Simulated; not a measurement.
# Y6Be: one candidate of a structure search, part 3 of 4

The task: take a trial cell of Y6Be to zero force and stress.

DFT PBE, scalar-relativistic, plane waves, PAW.

### 4 Full relaxation

The end of the coarse run is made exact in the group found at a tolerance of 0.06 Å and reduced to its primitive cell.

Input file input.yaml:

```yaml
crystal:
  lattice:
    - [8.3268216199, 0.0, 0.0]
    - [0.0, 8.3268216199, 0.0]
    - [0.0, 0.0, 8.3268216199]
  atoms:
    - { symbol: "Y", position: [0.2195132226, 0.5, 0.5] }
    - { symbol: "Y", position: [0.5, 0.2195132226, 0.5] }
    - { symbol: "Y", position: [0.7804867774, 0.5, 0.5] }
    - { symbol: "Y", position: [0.5, 0.7804867774, 0.5] }
    - { symbol: "Y", position: [0.5, 0.5, 0.2195132226] }
    - { symbol: "Y", position: [0.5, 0.5, 0.7804867774] }
    - { symbol: Be, position: [0.0, 0.0, 0.0] }
basis:
  ecutwfc: 420
kpoints:
  mp_grid: { grid: [6, 6, 6] }
hamiltonian:
  xc: pbe
scf:
  occupations: { method: gaussian, width: 0.1 }
output:
  forces: true
  stress: true
  eigenvalues: true
  write_density: true
  write_potential: true
  elf: true
  volumetric_format: npy
relax:
  adjacent_minimum: "off"
  f_tol: 0.01
  max_steps: 80
  cell: { stress_tol: 0.05 }
```

Launch:

```console
dft run input.yaml --threads 1 --pin off --max-ram 2048MiB --backend cpu --events-out ev --progress --plain --runs-dir out
```

Output:

```text
Warning: RAYON_NUM_THREADS=1 ignored (pool sized by the plan → 1); use --threads N
[... 9 set-up lines as earlier in the session ...]
Crystal: 7 atoms, lattice volume = 577.348 Å³
Basis set: ecut = 420 eV, 11123 PW (Γ), exchange–correlation on 120×120×120 points (8 copies of the dense FFT grid, shifted against one another)
Bands: 41, of which v1, the nominal top of the filled ones, is band 34 counted from 1 (33 counted from 0)
[... 1 set-up line as earlier in the session ...]
Space group: Pm-3m (ITA 221), of the structure as read, at distance tolerance 8.3e-5 Å
k-points: 20 of 216
[... 8 set-up lines as earlier in the session ...]
SCF iter   1: F=—  HF=-23170.194181 eV  |F-HF|=—  |Δ(HF+E_count)|=         —  Δρ=4.56e-3  dr2=2.16e-1  ethr=1.77e-3  ⟨swp⟩=7.5  Hψ=3355  notcnv=0
preconditioner: auto → LDOS  [metal: Δε(μ)=0.018 eV  Ē_g=1.362 eV  σ=0.100 eV  W_gap=0.10  n_scr=80 (ndim 8)  ℏωp=6.9 eV  f_vac=0.259  D(μ)=29.64/eV (n_scr^D=256)  β→1.0]
SCF iter   2: F=—  HF=-23170.193746 eV  |F-HF|=—  |Δ(HF+E_count)|=   4.34e-4  Δρ=2.40e-3  dr2=1.05e-1  ethr=3.17e-4  ⟨swp⟩=3.1  Hψ=1754  notcnv=0
SCF iter   3: F=—  HF=-23170.200881 eV  |F-HF|=—  |Δ(HF+E_count)|=   7.13e-3  Δρ=1.33e-3  dr2=2.09e-2  ethr=1.54e-4  ⟨swp⟩=4.0  Hψ=1606  notcnv=0
SCF iter   4: F=—  HF=-23170.201623 eV  |F-HF|=—  |Δ(HF+E_count)|=   7.42e-4  Δρ=5.43e-4  dr2=1.38e-3  ethr=3.08e-5  ⟨swp⟩=2.0  Hψ=1394  notcnv=0
SCF iter   5: F=—  HF=-23170.202392 eV  |F-HF|=—  |Δ(HF+E_count)|=   7.69e-4  Δρ=1.75e-4  dr2=1.32e-4  ethr=2.03e-6  ⟨swp⟩=3.0  Hψ=1530  notcnv=0
SCF iter   6: F=—  HF=-23170.202724 eV  |F-HF|=—  |Δ(HF+E_count)|=   3.32e-4  Δρ=6.80e-5  dr2=2.24e-5  ethr=1.94e-7  ⟨swp⟩=2.1  Hψ=1067  notcnv=0
SCF iter   7: F=—  HF=-23170.202558 eV  |F-HF|=—  |Δ(HF+E_count)|=   1.66e-4  Δρ=2.54e-5  dr2=1.87e-6  ethr=3.30e-8  ⟨swp⟩=2.7  Hψ=1379  notcnv=0
SCF iter   8: F=—  HF=-23170.202566 eV  |F-HF|=—  |Δ(HF+E_count)|=   7.76e-6  Δρ=5.53e-6  dr2=1.98e-7  ethr=2.75e-9  ⟨swp⟩=2.2  Hψ=1077  notcnv=0
SCF iter   9: F=-23170.202566 eV  HF=-23170.202566 eV  |F-HF|=2.05e-8  |Δ(HF+E_count)|=   2.87e-7  Δρ=1.41e-6  dr2=1.06e-8  ethr=1.47e-10  ⟨swp⟩=18.2  Hψ=6689  notcnv=0
SCF 1 converged in 9 iterations: F = -23170.202566 eV  dr2 = 1.06e-8
relax step   1: F+E_penalty+E_count = -23170.20256616 eV  Δ(F+E_penalty+E_count) = +0.000e0 eV  max|allowed force component| = 1.056e-3 eV/Å  Δτ_max = 0.0000 Å  P = +0.153 GPa  Ω = 577.348 Å³  (9 SCF iters, dr2 threshold 1.00e-7 eV, accepted)
Crystal: 7 atoms, lattice volume = 583.677 Å³
Basis set: ecut = 420 eV, 11459 PW (Γ), exchange–correlation on 120×120×120 points (8 copies of the dense FFT grid, shifted against one another)
[... 2 set-up lines as earlier in the session ...]
iter 1 solved again at ethr=7.39e-6 eV; its pass at ethr=3.10e-3 eV (dr2=5.02e-3 eV) is discarded
SCF iter   1: F=—  HF=-23170.208873 eV  |F-HF|=—  |Δ(HF+E_count)|=         —  Δρ=4.37e-4  dr2=5.20e-3  ethr=7.39e-6  ⟨swp⟩=2.6  Hψ=3870  notcnv=0
preconditioner: auto → LDOS  [metal: Δε(μ)=0.001 eV  Ē_g=1.385 eV  σ=0.100 eV  W_gap=0.01  n_scr=80 (ndim 8)  ℏωp=6.9 eV  f_vac=0.297  D(μ)=29.40/eV (n_scr^D=256)  β→1.0]
SCF iter   2: F=—  HF=-23170.207776 eV  |F-HF|=—  |Δ(HF+E_count)|=   1.10e-3  Δρ=2.14e-4  dr2=3.92e-4  ethr=7.39e-6  ⟨swp⟩=2.0  Hψ=1020  notcnv=0
SCF iter   3: F=—  HF=-23170.208033 eV  |F-HF|=—  |Δ(HF+E_count)|=   2.57e-4  Δρ=1.07e-4  dr2=1.96e-4  ethr=5.76e-7  ⟨swp⟩=2.0  Hψ=1409  notcnv=0
SCF iter   4: F=—  HF=-23170.208032 eV  |F-HF|=—  |Δ(HF+E_count)|=   1.06e-6  Δρ=4.53e-5  dr2=1.50e-5  ethr=2.88e-7  ⟨swp⟩=2.0  Hψ=1289  notcnv=0
SCF iter   5: F=—  HF=-23170.207835 eV  |F-HF|=—  |Δ(HF+E_count)|=   1.97e-4  Δρ=1.78e-5  dr2=1.18e-6  ethr=2.21e-8  ⟨swp⟩=2.2  Hψ=1435  notcnv=0
SCF iter   6: F=—  HF=-23170.207839 eV  |F-HF|=—  |Δ(HF+E_count)|=   4.23e-6  Δρ=6.24e-6  dr2=1.34e-7  ethr=1.73e-9  ⟨swp⟩=2.4  Hψ=1080  notcnv=0
SCF iter   7: F=-23170.207840 eV  HF=-23170.207840 eV  |F-HF|=4.34e-8  |Δ(HF+E_count)|=   4.72e-7  Δρ=1.90e-6  dr2=1.24e-8  ethr=8.56e-11  ⟨swp⟩=15.6  Hψ=6434  notcnv=0
SCF 2 converged in 7 iterations: F = -23170.207840 eV  dr2 = 1.24e-8
relax step   2: F+E_penalty+E_count = -23170.20783984 eV  Δ(F+E_penalty+E_count) = -5.274e-3 eV  max|allowed force component| = 1.284e-2 eV/Å  Δτ_max = 0.0044 Å  P = +0.110 GPa  Ω = 583.677 Å³  energy of the carried Pulay correction = -5.469e-5 eV  (7 SCF iters, dr2 threshold 5.82e-8 eV, accepted)
Crystal: 7 atoms, lattice volume = 634.573 Å³
Basis set: ecut = 420 eV, 12533 PW (Γ), exchange–correlation on 120×120×120 points (8 copies of the dense FFT grid, shifted against one another)
iter 1 solved again at ethr=1.82e-4 eV; its pass at ethr=3.10e-3 eV (dr2=1.24e-1 eV) is discarded
SCF iter   1: F=—  HF=-23170.160650 eV  |F-HF|=—  |Δ(HF+E_count)|=         —  Δρ=4.13e-3  dr2=1.26e-1  ethr=1.82e-4  ⟨swp⟩=1.4  Hψ=3920  notcnv=0
preconditioner: auto → LDOS  [metal: Δε(μ)=0.002 eV  Ē_g=1.427 eV  σ=0.100 eV  W_gap=0.01  n_scr=80 (ndim 8)  ℏωp=6.6 eV  f_vac=0.349  D(μ)=34.85/eV (n_scr^D=340)  β→1.0]
SCF iter   2: F=—  HF=-23170.134669 eV  |F-HF|=—  |Δ(HF+E_count)|=   2.60e-2  Δρ=1.50e-3  dr2=1.45e-2  ethr=1.82e-4  ⟨swp⟩=2.0  Hψ=1600  notcnv=0
SCF iter   3: F=—  HF=-23170.134978 eV  |F-HF|=—  |Δ(HF+E_count)|=   3.09e-4  Δρ=4.88e-4  dr2=1.98e-3  ethr=2.13e-5  ⟨swp⟩=3.0  Hψ=1604  notcnv=0
SCF iter   4: F=—  HF=-23170.136425 eV  |F-HF|=—  |Δ(HF+E_count)|=   1.45e-3  Δρ=2.29e-4  dr2=3.56e-4  ethr=2.91e-6  ⟨swp⟩=2.0  Hψ=1041  notcnv=0
SCF iter   5: F=—  HF=-23170.136781 eV  |F-HF|=—  |Δ(HF+E_count)|=   3.55e-4  Δρ=1.08e-4  dr2=4.11e-5  ethr=5.23e-7  ⟨swp⟩=2.9  Hψ=1544  notcnv=0
SCF iter   6: F=—  HF=-23170.136914 eV  |F-HF|=—  |Δ(HF+E_count)|=   1.33e-4  Δρ=6.06e-5  dr2=3.04e-5  ethr=6.04e-8  ⟨swp⟩=2.0  Hψ=1409  notcnv=0
SCF iter   7: F=—  HF=-23170.136957 eV  |F-HF|=—  |Δ(HF+E_count)|=   4.28e-5  Δρ=2.47e-5  dr2=5.29e-6  ethr=4.47e-8  ⟨swp⟩=2.5  Hψ=1253  notcnv=0
SCF iter   8: F=—  HF=-23170.136790 eV  |F-HF|=—  |Δ(HF+E_count)|=   1.66e-4  Δρ=6.63e-6  dr2=3.66e-7  ethr=7.78e-9  ⟨swp⟩=2.0  Hψ=1043  notcnv=0
SCF iter   9: F=-23170.136791 eV  HF=-23170.136791 eV  |F-HF|=3.50e-8  |Δ(HF+E_count)|=   4.22e-7  Δρ=2.08e-6  dr2=1.71e-8  ethr=4.41e-11  ⟨swp⟩=16.6  Hψ=7566  notcnv=0
SCF 3 converged in 9 iterations: F = -23170.136791 eV  dr2 = 1.71e-8
relax step   3: F+E_penalty+E_count = -23170.13679084 eV  Δ(F+E_penalty+E_count) = +7.105e-2 eV  max|allowed force component| = 4.755e-1 eV/Å  Δτ_max = 0.0991 Å  P = +0.341 GPa  Ω = 634.573 Å³  energy of the carried Pulay correction = -4.737e-4 eV  (9 SCF iters, dr2 threshold 3.00e-8 eV, rejected (line search))
[... 18 lines left out ...]
relax step   4: F+E_penalty+E_count = -23170.21743519 eV  Δ(F+E_penalty+E_count) = -9.595e-3 eV  max|allowed force component| = 1.757e-2 eV/Å  Δτ_max = 0.0220 Å  P = -0.006 GPa  Ω = 608.198 Å³  energy of the carried Pulay correction = -2.611e-4 eV  (12 SCF iters, accepted)
[... 11 lines left out ...]
relax step   5: F+E_penalty+E_count = -23170.21759090 eV  Δ(F+E_penalty+E_count) = -1.557e-4 eV  max|allowed force component| = 8.891e-5 eV/Å  Δτ_max = 0.0040 Å  P = +0.000 GPa  Ω = 610.377 Å³  energy of the carried Pulay correction = -2.790e-4 eV  (7 SCF iters, dr2 threshold 1.93e-8 eV, accepted)
Initial wavefunctions: pseudopotential atomic-orbital guess (no wavefunctions were taken with the density)
iter 1 solved again at ethr=9.01e-6 eV; its pass at ethr=3.10e-3 eV (dr2=6.13e-3 eV) is discarded
SCF iter   1: F=—  HF=-23170.217850 eV  |F-HF|=—  |Δ(HF+E_count)|=         —  Δρ=1.84e-5  dr2=4.10e-6  ethr=9.01e-6  ⟨swp⟩=4.6  Hψ=5490  notcnv=0
eigensolver tolerance schedule: the retry pair's looser diagonalisation over-reported the residual by 1494.01 of it (diagonalisation noise at an unbounded share of the residual, at the tolerance the schedule requests for it); recorded, not acted on — ethr = c·dr2/N_el stays at c = 1.0e-1
preconditioner: auto → LDOS  [metal: Δε(μ)=0.007 eV  Ē_g=1.382 eV  σ=0.100 eV  W_gap=0.04  n_scr=80 (ndim 8)  ℏωp=6.7 eV  f_vac=0.314  D(μ)=31.97/eV (n_scr^D=304)  β→1.0]
SCF iter   2: F=—  HF=-23170.217856 eV  |F-HF|=—  |Δ(HF+E_count)|=   5.91e-6  Δρ=1.01e-5  dr2=3.20e-6  ethr=6.03e-9  ⟨swp⟩=4.9  Hψ=2130  notcnv=0
SCF iter   3: F=—  HF=-23170.217854 eV  |F-HF|=—  |Δ(HF+E_count)|=   2.17e-6  Δρ=4.72e-6  dr2=7.95e-7  ethr=4.71e-9  ⟨swp⟩=2.0  Hψ=884  notcnv=0
SCF iter   4: F=—  HF=-23170.217855 eV  |F-HF|=—  |Δ(HF+E_count)|=   1.48e-6  Δρ=1.72e-6  dr2=1.27e-7  ethr=1.17e-9  ⟨swp⟩=2.2  Hψ=998  notcnv=0
SCF iter   5: F=—  HF=-23170.217856 eV  |F-HF|=—  |Δ(HF+E_count)|=   1.91e-7  Δρ=1.17e-6  dr2=4.22e-8  ethr=1.86e-10  ⟨swp⟩=1.9  Hψ=906  notcnv=0
SCF iter   6: F=—  HF=-23170.217856 eV  |F-HF|=—  |Δ(HF+E_count)|=  6.73e-10  Δρ=4.90e-7  dr2=1.00e-8  ethr=6.20e-11  ⟨swp⟩=2.4  Hψ=948  notcnv=0
SCF iter   7: F=—  HF=-23170.217856 eV  |F-HF|=—  |Δ(HF+E_count)|=  9.42e-10  Δρ=1.39e-7  dr2=1.45e-10  ethr=1.47e-11  ⟨swp⟩=2.6  Hψ=1075  notcnv=0
SCF iter   8: F=—  HF=-23170.217856 eV  |F-HF|=—  |Δ(HF+E_count)|=  1.71e-10  Δρ=6.50e-8  dr2=1.00e-10  ethr=1.00e-12  ⟨swp⟩=10.7  Hψ=4611  notcnv=0
SCF iter   9: F=-23170.217856 eV  HF=-23170.217856 eV  |F-HF|=1.46e-11  |Δ(HF+E_count)|=  1.09e-11  Δρ=2.25e-8  dr2=7.10e-12  ethr=1.00e-12  ⟨swp⟩=8.2  Hψ=3757  notcnv=0
SCF 6 converged in 9 iterations: F = -23170.217856 eV  dr2 = 7.10e-12
relax step   6: F+E_penalty+E_count = -23170.21785551 eV  Δ(F+E_penalty+E_count) = -2.646e-4 eV  max|allowed force component| = 5.924e-5 eV/Å  Δτ_max = 0.0000 Å  P = -0.000 GPa  Ω = 610.377 Å³  stress off target by 8.44e-6 GPa  SCF on the basis re-selected at this cell (its energy is not comparable with the rows above)  (9 SCF iters)
basis re-selected at this cell: Δ(F+E_penalty+E_count) = -2.646e-4 eV, ΔP = -0.000 GPa vs the last step (what re-selecting the basis moved, of the pressure what is left beyond the Pulay correction that the steps carried, after the strain that the cell walked since its last selection, with what the two solves' SCF thresholds leave and, on support functions, any second-order correction that the steps lacked; it is no measure of the basis error at this ecutwfc). This SCF's stress stands 8.44e-6 GPa from its target on what of the cell is left free (relax.cell.stress_tol is 5.00e-2 GPa) and its largest allowed force component is 5.92e-5 eV/Å (relax.f_tol is 1.00e-2 eV/Å): within both
WARN: The input density's exchange-correlation potential varies sharply where the density is thin. Do not read a vacuum level from v_tot or v_xc, or from such a field of the output density. On a cell that repeats whose density bears no net charge and no dipole along the vacuum's axis use v_es (v_loc + v_h of the components); under efield.dipole_correction with no amplitude use v_es + v_field, which holds any external_charges[].barrier, or the levels of the report's work_function block, which leave it out; under a non-zero efield.amplitude the vacuum is tilted and has no level; on a cell that repeats and bears such a dipole with no correction it is tilted too, and efield.dipole_correction with no amplitude gives each side of its ramp a level where efield: is served; in a cell that repeats whose density bears a net charge (total_charge, or a fill off its count) it is curved and has none; of a slab under crystal.periodic whose density bears no net charge use v_es, which has a level on each side, short of where the two are joined; of another it falls or rises all the way out and has none; of a slab beside external_charges read slab_vacuum_level instead, which it has where they leave it neutral. The grid or the basis barely resolves most such structure, and the values can differ between equally converged runs; as a rule a tighter scf.convergence.dr2_threshold does not remove it. Where the density itself ripples (under the LDA too) a higher basis.ecutwfc lessens it. The files hold the spikes' plane waves up to the density's cutoff. Files: v_tot and the like, and their columns of v_z.tsv (output.write_potential); v_xc and the like, and their columns of v_comp_z.tsv (output.write_potential_components); where files of the output density stand in their place, no point of their own thin density is over the threshold below, and this is of outcome.potential() and, of a run that writes arrays (npy), the arrays of these names. Measured: with its Gaussian average of σ = 0.25 Å subtracted twice, the exchange-correlation potential is over 0.1 eV at 1350 of the grid points where the equally averaged density (valence and model cores) is under 1e-3 e/Å³, and 0.451 eV at the most among them, at an averaged density of 8.0e-4 e/Å³. See output.write_potential in the manual, Limitations
SCF converged after 9 iterations
Free energy (F): -23170.217856 eV
Harris-Foulkes:  -23170.217856 eV  (|F-HF|=1.46e-11)
Internal energy: -23170.057984 eV  (E = F + TS)
E sigma→0 (E₀):  -23170.137920 eV
Entropy (-TS):   -0.159871 eV (-22.839 meV/atom)
Fermi energy:    1.342157 eV
--- Per-component energies (eV) ---
  E_band       = -1281.519333
  E_kinetic    = 1830.956782
  E_local      = -8816.975685  (includes V_loc(G=0)·N_el)
  E_nonlocal   = 313.181815
  E_hartree    = 3452.770416
  E_xc         = -1042.286671
  E_vxc        = -1191.819535  (∫ρ·V_xc dr)
  E_paw        = -17012.666030  (= ΣΔE_a)
  E_vpaw       = -322.403357  (= ΣTr[D̂ρ^β])
  E_aug_tail   = 0.000019  (compensation charges beyond the density's cutoff)
  E_ewald      = -1895.038629
  E_smearing   = -0.159871  (= −TS)
  E_closure    = -0.000000  (closes the sum)
  Σ components = -23170.217856   (vs F -23170.217856, Δ=0.00e0)
--- Forces (eV/Å), atoms counted from 1 ---
  atom   1  Y      0.00005924     0.00000000     0.00000000
  atom   2  Y     -0.00000000     0.00005924    -0.00000000
  atom   3  Y     -0.00005924    -0.00000000    -0.00000000
  atom   4  Y      0.00000000    -0.00005924     0.00000000
  atom   5  Y     -0.00000000    -0.00000000     0.00005924
  atom   6  Y      0.00000000     0.00000000    -0.00005924
  atom   7  Be     0.00000000    -0.00000000     0.00000000
  max |Σ_I F_I| component: 4.19e-18 eV/Å
--- Stress (GPa, compression-positive) ---
       -0.000008      -0.000000       0.000000
       -0.000000      -0.000008      -0.000000
        0.000000      -0.000000      -0.000008
  P = ⅓ Tr σ = -0.0000 GPa (-0.000 kbar)
--- Band table (eV; the first three rows and the last of 20) ---
  k-point 0: bands = ["-41.8840", "-41.8264", "-41.8264", "-41.8264", "-41.8060", "-41.8060", "-22.1425", "-22.0140", "-22.0140", "-22.0140", "-22.0122", "-22.0122", "-22.0122", "-21.8349", "-21.8349", "-21.8349", "-21.7015", "-21.7015", "-21.7015", "-21.6740", "-21.6740", "-21.6209", "-21.6209", "-21.6209", "-1.8121", "-0.8243", "0.4457", "0.5255", "0.5255", "0.5255", "0.5886", "0.5886", "1.3033", "1.3902", "1.3902", "1.3902", "1.6538", "1.6538", "1.6538", "1.9151", "1.9151"]
  k-point 1: bands = ["-41.8836", "-41.8279", "-41.8264", "-41.8264", "-41.8060", "-41.8049", "-22.1375", "-22.0184", "-22.0157", "-22.0157", "-22.0140", "-22.0109", "-22.0109", "-21.8349", "-21.8338", "-21.8338", "-21.7026", "-21.7026", "-21.7015", "-21.6763", "-21.6740", "-21.6206", "-21.6206", "-21.6175", "-1.7638", "-0.8316", "0.1454", "0.4585", "0.5330", "0.5330", "0.6045", "0.9392", "1.2761", "1.3656", "1.3656", "1.4126", "1.6444", "1.6957", "1.6957", "1.9293", "1.9302"]
  k-point 2: bands = ["-41.8828", "-41.8306", "-41.8264", "-41.8264", "-41.8060", "-41.8030", "-22.1254", "-22.0328", "-22.0176", "-22.0176", "-22.0140", "-22.0097", "-22.0097", "-21.8349", "-21.8316", "-21.8316", "-21.7049", "-21.7049", "-21.7015", "-21.6801", "-21.6740", "-21.6199", "-21.6199", "-21.6115", "-1.6462", "-0.8673", "-0.1769", "0.4848", "0.5488", "0.5488", "0.6380", "1.2040", "1.2392", "1.3202", "1.3202", "1.4403", "1.6068", "1.8128", "1.8128", "1.9758", "1.9784"]
  k-point 19: bands = ["-41.8786", "-41.8319", "-41.8319", "-41.8319", "-41.8005", "-41.8005", "-22.0576", "-22.0366", "-22.0366", "-22.0366", "-22.0225", "-22.0225", "-22.0225", "-21.8261", "-21.8261", "-21.8261", "-21.7106", "-21.7106", "-21.7106", "-21.6781", "-21.6781", "-21.6781", "-21.5813", "-21.5813", "-0.9037", "-0.8438", "-0.3237", "-0.3237", "-0.3237", "0.7775", "1.1163", "1.2113", "1.2113", "1.2113", "1.6008", "1.6008", "1.6008", "1.7158", "1.7158", "2.0444", "2.0444"]
--- Relaxed structure (5 steps of the walk, 4 accepted, 1 SCFs on fresh bases) ---
  F+E_penalty+E_count = -23170.21785551 eV   max|allowed force component| = 5.924e-5 eV/Å   (the final SCF, on the basis selected at the relaxed cell)
  cell:  # Å, volume = 610.3771 Å³
    - [8.482673181566943, 4.453712996395483e-34, -8.666684749742561e-34]
    - [5.73766629265364e-34, 8.482673181566943, -3.209883240645393e-35]
    - [-8.666684749742561e-34, -3.209883240645393e-35, 8.482673181566943]
  atoms:
    - { symbol: Y, position: [0.2231589485003822, 0.5, 0.5] }
    - { symbol: Y, position: [0.5, 0.2231589485003822, 0.5] }
    - { symbol: Y, position: [0.7768410514996179, 0.5, 0.5] }
    - { symbol: Y, position: [0.5, 0.7768410514996179, 0.5] }
    - { symbol: Y, position: [0.5, 0.5, 0.2231589485003822] }
    - { symbol: Y, position: [0.5, 0.5, 0.7768410514996179] }
    - { symbol: Be, position: [-1.4880686217236056e-20, -1.6368754838959657e-19, -5.952274486894419e-20] }
```

It took 4.7 min on 1 thread of Intel Xeon Platinum 8259CL at 2.50GHz (Skylake/Cascade Lake), shared host; peak memory 0.88 GiB.

Step by step:

| step | E - E(step 1) (eV/cell) | largest force component (eV/Å) | pressure (GPa) | volume (Å³) |
| --- | --- | --- | --- | --- |
| 1 | 0.0000 | 0.0011 | 0.15 | 577.35 |
| 2 | -0.0053 | 0.0128 | 0.11 | 583.68 |
| 3 | 0.0658 | 0.4755 | 0.34 | 634.57 |
| 4 | -0.0149 | 0.0176 | -0.01 | 608.20 |
| 5 | -0.0150 | 0.0001 | 0.00 | 610.38 |
| 6 | -0.0153 | 0.0001 | 0.00 | 610.38 |

Step 1 is the start. Step 6 repeats the geometry before it on a plane-wave basis chosen anew for that cell, so its energy need not be comparable with the rows above. Step 3 was tried and not accepted.

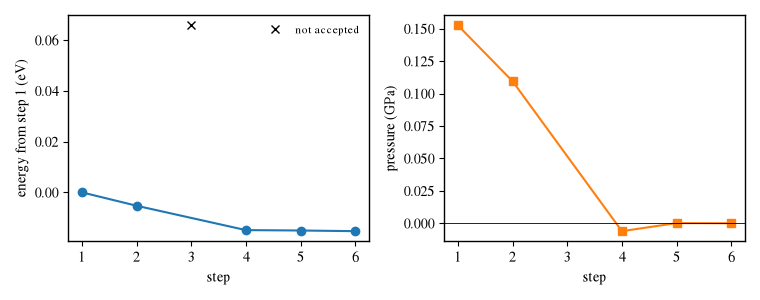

Energy and pressure along the relaxation.

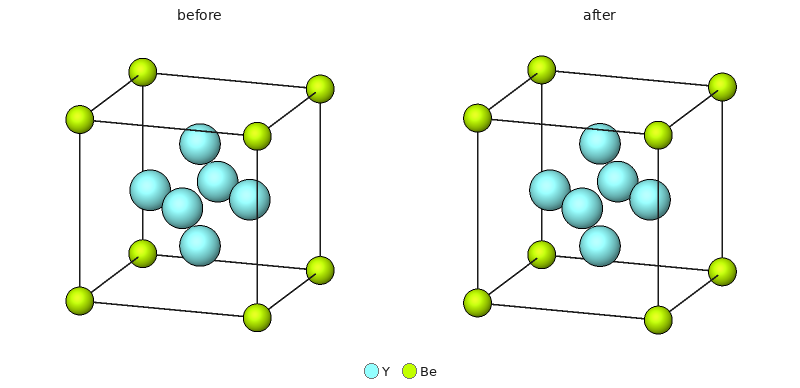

The structure before (left) and after (right) the relaxation, drawn at the same scale.

|  | before | after | change |
| --- | --- | --- | --- |
| a (Å) | 8.327 | 8.483 | +1.9 % |
| b (Å) | 8.327 | 8.483 | +1.9 % |
| c (Å) | 8.327 | 8.483 | +1.9 % |
| volume (Å³/atom) | 82.48 | 87.20 | +5.7 % |
| shortest distance (Å) | 3.303 | 3.321 | +0.5 % |
| space group (0.01 Å) | Pm-3m | Pm-3m | same |

Forces and stress were held to the start's 48 operations: a distortion of lower symmetry was not tested.

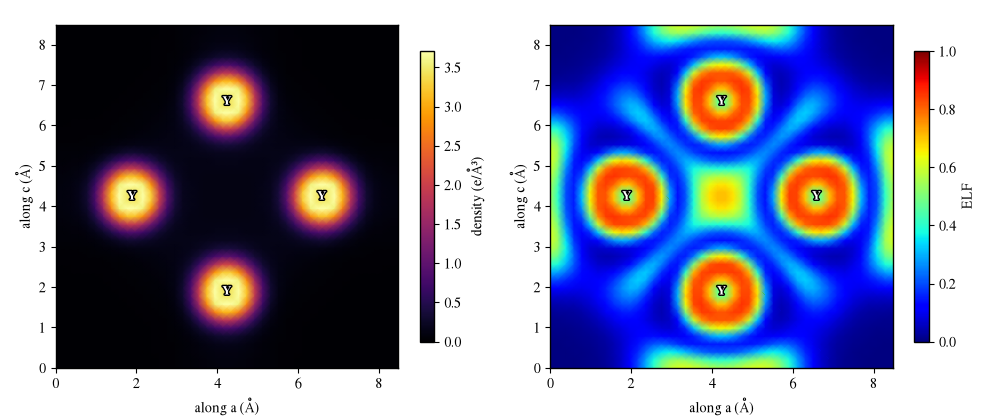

Density (left) and ELF (right) in a lattice plane of the grid's cell (edges 8.48 and 8.48 Å, at 0.500 of the third edge), which holds Y. Only atoms in the plane are labelled. Both are smooth fields of the valence electrons: close to the nuclei they are not physical.

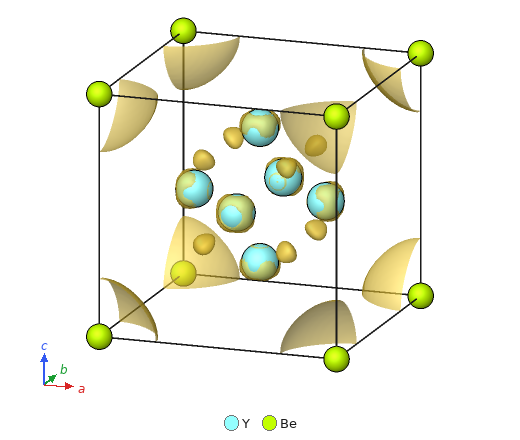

Surface of ELF = 0.85, drawn in one cell.

Maxima of ELF outside the ion cores: 1.00 beside Be, off the lines to its neighbours, 1.2 Å from Be; 1.00 in the shell around Be, 0.8 Å from Be; 0.89 between the atoms, 2.3 Å from Y.

(Continued in part 4 of 4.)
